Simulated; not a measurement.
**CH$_{8}$NOSi: geometry relaxation (part 2 of 2)**

Continued. System: CH$_{8}$NOSi, multiplicity 2. Method: UKS PBE0-D4/def2-TZVP. The geometry is a transition state displaced along its imaginary mode. The reaction was set up to form H1–O4 and to break H1–Si2 (atoms counted from 1 in the order of the input); sticks are drawn by distance alone.

Geometry of the input (Å):
```
H  -0.3922  0.0011  1.0935
Si 1.3481  0.4889  0.7240
N  1.7868  -0.0926  -0.8226
O  -1.3904  -0.4036  1.0731
C  -1.9632  -0.3001  -0.2070
H  2.2011  -0.1548  1.7522
H  1.4626  1.9758  0.7302
H  1.9099  -1.0745  -0.9868
H  1.4828  0.3904  -1.6541
H  -2.9170  -0.8532  -0.2531
H  -1.3282  -0.7181  -1.0002
H  -2.2004  0.7407  -0.4492
```

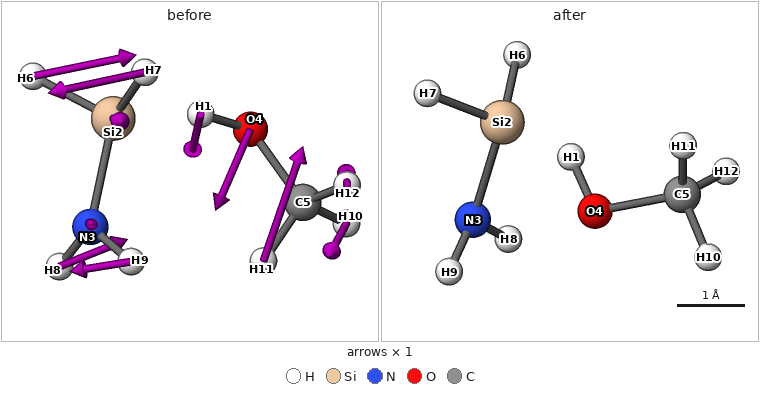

*Before (left) and after (right) the relaxation, at one scale (ball-and-stick view, seen at a tilt). The pink arrows give the displacements, at true length.*

After 52 geometry steps the energy has fallen by 10.5 kcal/mol. The largest force component goes from 1.8 to 0.0048 eV/Å. The line search rejected the trial steps at points 2, 8, 17, 25, 26, 32 (counted from 0) and went back. The largest move after the best rigid fit is that of H11, 1.90 Å. By element the largest moves are H 1.90 Å, O 1.35 Å, Si 1.01 Å, N 0.20 Å, C 0.13 Å. Among the contacts that change: H1–O4 1.077 → 0.960 Å, Si2–H6 1.483 → 1.497 Å, C5–H10 1.104 → 1.090 Å, N3–H8 1.003 → 1.014 Å. Among the angles that change: O4–C5–H10 110.7° → 107.0°, H1–O4–C5 111.5° → 108.6°, H6–Si2–H7 112.7° → 109.8°. (Atoms are counted from 1 in the order of the input.)

```
1106 factors; their error is unknown
mean field -12574.54713339 eV, -462.1060838180 hartree, gradient 6.6e-5 eV, S^2 0.753258; 1 other end points of the search recorded, 0 dependent functions left out
the calculation of the forces begins
reference -12574.54716827 eV, -462.1060850996 hartree; 22, 21 occupied and 156, 157 virtual orbitals, 1106 factors
Total energy: -12574.70558553 eV, -462.1119068267 hartree
Atom 0 at    -0.891817    -1.090348     1.252563 Å, force    -0.000905    -0.001120    -0.004358 eV/Å
Atom 1 at     1.703389     1.258499     0.058220 Å, force    -0.003324    -0.000480    -0.004838 eV/Å
Atom 2 at     1.694994    -0.340946    -0.564665 Å, force     0.000215    -0.002994    -0.000112 eV/Å
Atom 3 at    -1.057126    -1.200143     0.312859 Å, force    -0.000310     0.002138     0.003343 eV/Å
Atom 4 at    -1.979392    -0.211209    -0.102334 Å, force    -0.000442    -0.001323    -0.000063 eV/Å
Atom 5 at     1.010456     1.211201     1.384595 Å, force     0.000873    -0.000377     0.001835 eV/Å
Atom 6 at     3.121072     1.694679     0.241583 Å, force     0.001026    -0.000330     0.001385 eV/Å
Atom 7 at     0.832394    -0.870554    -0.506130 Å, force    -0.000529     0.002088     0.002138 eV/Å
Atom 8 at     2.246148    -0.585867    -1.371045 Å, force     0.001562     0.001910    -0.000202 eV/Å
Atom 9 at    -2.156867    -0.367801    -1.166261 Å, force     0.000565     0.000151     0.001931 eV/Å
Atom 10 at    -1.587367     0.802906     0.036656 Å, force    -0.000873    -0.000580    -0.000145 eV/Å
Atom 11 at    -2.935883    -0.300416     0.423958 Å, force     0.002144     0.000916    -0.000914 eV/Å
Dipole moment:    -0.300533    -0.066447    -0.011989 e Å
```

Trajectory as extended XYZ (Å, eV, eV/Å), 9 of the 53 frames kept, from step=1 to step=53
```
12
Properties=species:S:1:pos:R:3:forces:R:3 step=1 energy=-12574.24902
H    -0.3922    0.0011    1.0935   -1.8400  -0.5506  -0.2071
Si    1.3481    0.4889    0.7240    0.6455   0.3574  -0.0009
N     1.7868   -0.0926   -0.8226   -0.0010   0.2066  -0.1280
O    -1.3904   -0.4036    1.0731    0.4807  -0.0311   0.0878
C    -1.9632   -0.3001   -0.2070    0.0505   0.1138   0.0362
H     2.2011   -0.1548    1.7522    0.1118  -0.0355   0.0462
H     1.4626    1.9758    0.7302    0.0614  -0.0358  -0.0327
H     1.9099   -1.0745   -0.9868    0.0305  -0.1875  -0.0477
H     1.4828    0.3904   -1.6541    0.0257  -0.0522   0.0338
H    -2.9170   -0.8532   -0.2531    0.3467   0.0473   0.3636
H    -1.3282   -0.7181   -1.0002    0.0657   0.0515   0.0262
H    -2.2004    0.7407   -0.4492    0.0225   0.1159  -0.1774
12
Properties=species:S:1:pos:R:3:forces:R:3 step=7 energy=-12574.62629
H    -0.7995   -0.0771    1.1890   -0.0501  -0.0517  -0.0047
Si    1.6107    0.6197    0.7572   -0.1015   0.0050   0.0157
N     1.8379   -0.0814   -0.7948    0.0214  -0.0088   0.0012
O    -1.5980   -0.6102    1.0420    0.0127   0.0212   0.0110
C    -2.0790   -0.3363   -0.2493    0.0147   0.0175  -0.0001
H     2.5135   -0.0572    1.7278    0.0389   0.0051  -0.0164
H     1.8742    2.0821    0.6580    0.0603   0.0011  -0.0167
H     1.8583   -1.0833   -0.9048    0.0009   0.0155   0.0131
H     1.4659    0.3679   -1.6163    0.0039   0.0064  -0.0019
H    -2.9888   -0.9232   -0.3897    0.0207   0.0139  -0.0007
H    -1.3632   -0.6248   -1.0316   -0.0138   0.0008  -0.0008
H    -2.3320    0.7238   -0.3875   -0.0081  -0.0260   0.0005
12
Properties=species:S:1:pos:R:3:forces:R:3 step=14 energy=-12574.63671
H    -0.8147   -0.0784    1.1964    0.0012  -0.0128   0.0167
Si    1.6331    0.7364    0.7399    0.0081   0.0013   0.0194
N     1.7566   -0.1154   -0.7477   -0.0292  -0.0429  -0.0504
O    -1.4796   -0.7400    0.9576    0.0288   0.0506  -0.0205
C    -2.0580   -0.3480   -0.2627   -0.0384   0.0221  -0.0832
H     2.3856   -0.0253    1.7792   -0.0058   0.0305  -0.0174
H     2.1962    2.1032    0.5320   -0.0024  -0.0459   0.0105
H     1.5484   -1.1039   -0.7825    0.0085   0.1283  -0.0178
H     1.5251    0.3452   -1.6156    0.0163  -0.0753   0.0595
H    -2.8369   -1.0771   -0.4985    0.0400   0.0451  -0.0079
H    -1.3300   -0.3436   -1.0897   -0.0753   0.0057   0.0886
H    -2.5260    0.6468   -0.2083    0.0483  -0.1067   0.0024
12
Properties=species:S:1:pos:R:3:forces:R:3 step=21 energy=-12574.65223
H    -0.8029   -0.0157    1.1808   -0.0318  -0.0983  -0.0259
Si    1.6724    0.8359    0.7113    0.0407  -0.0031  -0.0187
N     1.6487   -0.1649   -0.6877   -0.0687  -0.0529   0.0126
O    -1.2453   -0.7931    0.8110    0.0177   0.1319   0.0096
C    -2.0242   -0.3624   -0.2827   -0.0177   0.0216  -0.0294
H     2.2111    0.0485    1.8604   -0.0133   0.0229  -0.0177
H     2.5372    2.0161    0.4127   -0.0191  -0.0447   0.0078
H     1.1119   -1.0229   -0.6513    0.0677   0.1286  -0.0263
H     1.6209    0.2531   -1.6053   -0.0061  -0.0449   0.0406
H    -2.5617   -1.2369   -0.6569    0.0292   0.0651  -0.0001
H    -1.4049    0.0431   -1.0980   -0.0717  -0.0369   0.0787
H    -2.7632    0.3993    0.0057    0.0731  -0.0894  -0.0312
12
Properties=species:S:1:pos:R:3:forces:R:3 step=27 energy=-12574.65575 accepted=F
H    -0.8496   -0.0718    1.2418    0.1765   0.4523   0.2855
Si    1.7231    0.9116    0.6430   -0.1556   0.0776   0.0035
N     1.6075   -0.1847   -0.6742    0.0793   0.0119   0.0972
O    -1.1663   -0.8248    0.7518   -0.2185  -0.4272  -0.3145
C    -2.0121   -0.3582   -0.2784    0.0436  -0.0587   0.0450
H     2.0276    0.1585    1.8972    0.0667   0.0041  -0.0547
H     2.7683    1.9254    0.3234    0.0447  -0.0590   0.0222
H     0.9389   -0.9355   -0.5925   -0.0500  -0.0484  -0.0091
H     1.6953    0.1423   -1.6211    0.0115   0.0159  -0.0619
H    -2.3732   -1.2357   -0.8142   -0.0131  -0.0139  -0.0220
H    -1.4797    0.2868   -0.9864    0.0191   0.0345  -0.0196
H    -2.8797    0.1860    0.1095   -0.0040   0.0110   0.0283
12
Properties=species:S:1:pos:R:3:forces:R:3 step=33 energy=-12574.66339 accepted=F
H    -0.9174   -0.4167    1.3794   -0.1154  -0.4028  -0.4959
Si    1.6963    1.0709    0.4620    0.0204  -0.1731  -0.0265
N     1.6246   -0.2538   -0.6406    0.0306   0.1375  -0.1004
O    -1.1031   -0.9942    0.6171    0.0061   0.5636   0.3022
C    -1.9942   -0.3034   -0.2477    0.0045   0.0285  -0.1833
H     1.7008    0.5137    1.8621    0.0043   0.0660  -0.1612
H     2.9616    1.8182    0.1905   -0.0225  -0.0203   0.0365
H     0.8512   -0.8985   -0.5293    0.0376   0.0204  -0.0093
H     1.8858   -0.1284   -1.6115   -0.0775  -0.0290   0.2609
H    -2.2260   -0.9893   -1.0804    0.0608   0.2770   0.3368
H    -1.5468    0.6219   -0.6692   -0.1295  -0.3946   0.2037
H    -2.9327   -0.0404    0.2677    0.1805  -0.0732  -0.1634
12
Properties=species:S:1:pos:R:3:forces:R:3 step=40 energy=-12574.69701
H    -0.8547   -0.7635    1.3190   -0.0403   0.0094  -0.0762
Si    1.6873    1.1820    0.2462    0.0462  -0.0494   0.1178
N     1.6886   -0.3111   -0.6064    0.0124   0.0353  -0.0947
O    -1.0475   -1.0949    0.4369   -0.0349   0.0334   0.0031
C    -2.0034   -0.2487   -0.1773    0.0314  -0.0239   0.0080
H     1.2653    0.8846    1.6623    0.0242   0.0277  -0.1480
H     3.0825    1.7231    0.2449   -0.0447  -0.0004  -0.0007
H     0.8569   -0.8842   -0.5204    0.0100  -0.0101  -0.0161
H     2.1092   -0.3770   -1.5229   -0.0528   0.0023   0.1337
H    -2.2549   -0.6990   -1.1401    0.0224   0.0289   0.0676
H    -1.6077    0.7590   -0.3583   -0.0015  -0.0423   0.0196
H    -2.9216   -0.1704    0.4161    0.0276  -0.0109  -0.0141
12
Properties=species:S:1:pos:R:3:forces:R:3 step=47 energy=-12574.70543
H    -0.8643   -1.0467    1.2524   -0.0019  -0.0010  -0.0050
Si    1.6829    1.2436    0.0792    0.0014  -0.0107  -0.0156
N     1.6995   -0.3448   -0.5730   -0.0109   0.0108   0.0119
O    -1.0542   -1.1909    0.3219    0.0069  -0.0013   0.0107
C    -1.9764   -0.2085   -0.1080   -0.0016  -0.0007   0.0074
H     1.0004    1.1602    1.4093    0.0010  -0.0021   0.0034
H     3.0936    1.7017    0.2602    0.0032   0.0021   0.0036
H     0.8434   -0.8855   -0.5208    0.0072   0.0020  -0.0083
H     2.2484   -0.5638   -1.3885   -0.0033  -0.0011   0.0032
H    -2.1920   -0.4122   -1.1565   -0.0048   0.0012  -0.0073
H    -1.5662    0.8050   -0.0302    0.0020   0.0015   0.0005
H    -2.9152   -0.2580    0.4540    0.0008  -0.0009  -0.0045
12
Properties=species:S:1:pos:R:3:forces:R:3 step=53 energy=-12574.70555
H    -0.8918   -1.0903    1.2526   -0.0009  -0.0011  -0.0044
Si    1.7034    1.2585    0.0582   -0.0033  -0.0005  -0.0048
N     1.6950   -0.3409   -0.5647    0.0002  -0.0030  -0.0001
O    -1.0571   -1.2001    0.3129   -0.0003   0.0021   0.0033
C    -1.9794   -0.2112   -0.1023   -0.0004  -0.0013  -0.0001
H     1.0105    1.2112    1.3846    0.0009  -0.0004   0.0018
H     3.1211    1.6947    0.2416    0.0010  -0.0003   0.0014
H     0.8324   -0.8706   -0.5061   -0.0005   0.0021   0.0021
H     2.2461   -0.5859   -1.3710    0.0016   0.0019  -0.0002
H    -2.1569   -0.3678   -1.1663    0.0006   0.0002   0.0019
H    -1.5874    0.8029    0.0367   -0.0009  -0.0006  -0.0001
H    -2.9359   -0.3004    0.4240    0.0021   0.0009  -0.0009
```

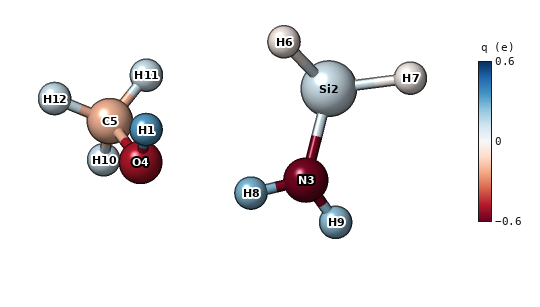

*Mulliken charges, as the colour of each atom (ball-and-stick view, seen on its broad side; atoms are numbered from 1 in the order of the input).*

By element: H −0.04 to +0.32, Si +0.12, N −0.57, O −0.48 and C −0.20 e.

Key numbers

```tsv
quantity	value
outcome	converged
total energy	−12574.7056 eV
mean-field energy	−12574.5472 eV
dispersion energy	−0.1584 eV
⟨S²⟩	0.753
SCF solution under orbital rotations	stable
largest force (length of the vector) at the end	0.006 eV/Å
dipole moment	1.48 D
wall time	86 s (CPU time 9.5 min)
peak memory	0.52 GiB
```

Hardware: 8 threads of AMD EPYC 7B13. The host was shared with other jobs. The program was a development build.
